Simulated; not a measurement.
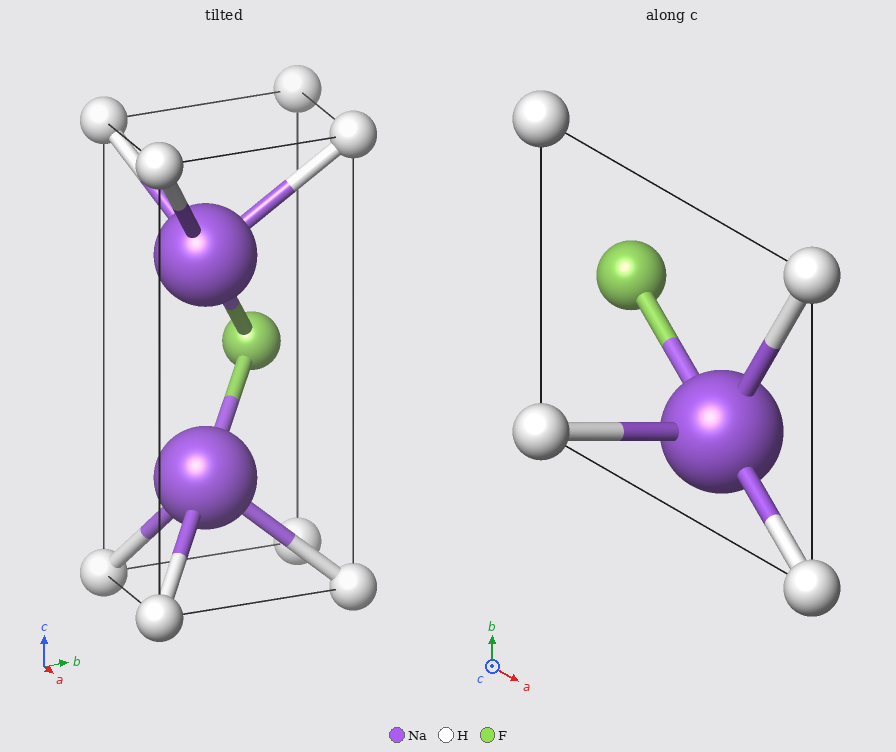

Ball-and-stick drawing of the structure, looking slightly off an axis and along the c axis. The conventional unit cell is drawn as a box.

Na2HF, space group P-6m2 (No. 187), a = 3.293 Å, b = 3.293 Å, c = 5.781 Å, α = 90.00°, β = 90.00°, γ = 120.00°. Its origin is a structure type filled with these elements by a generator (whether the compound takes this form wasn't checked). Earlier steps of the study may have refined or changed the cell and positions. It was the input of a calculation with the program.

This one geometry was computed with an electronic-structure code (DFT, plane waves, PAW) at three levels of theory: HSE06, LDA and PBE.

Q: Which level gives the highest pressure at this volume, and what does that say about its equilibrium volume?

A: Highest: PBE (0.0 GPa), which points to the largest equilibrium volume. Lowest, with the smallest volume: LDA (-3.8 GPa). Levels within 0.5 GPa of each other can't be told apart.

Q: How does the band gap change with the level of theory?

A: LDA: a gap of 2.72 eV, indirect; PBE: a gap of 3.20 eV, indirect; HSE06: a gap of 4.40 eV, indirect.

Q: Collect the results in a table.

A:
| level | cutoff (eV) | k-mesh of the run's cell | gap (eV) | pressure (GPa) |
| --- | --- | --- | --- | --- |
| HSE06 | 420 | 6×6×4 | 4.40 | -1.1 |
| LDA | 420 | 9×9×4 | 2.72 | -3.8 |
| PBE | 420 | 9×9×4 | 3.20 | 0.0 |

Gaps are taken on the k-mesh, the band path or extra points of each run.

Wall-clock times with 4 atoms in the input: PBE single point, 28 s; LDA single point, 29 s; HSE06 single point, 4.7 min. They ran on one thread of Arm Neoverse V2. Launch command: `dft run input.yaml --threads 1 --pin off --max-ram 2048MiB --backend cpu --events-out ev --progress --plain --runs-dir out`. This isn't a like-for-like benchmark. The hosts were shared, and the program was a development build.
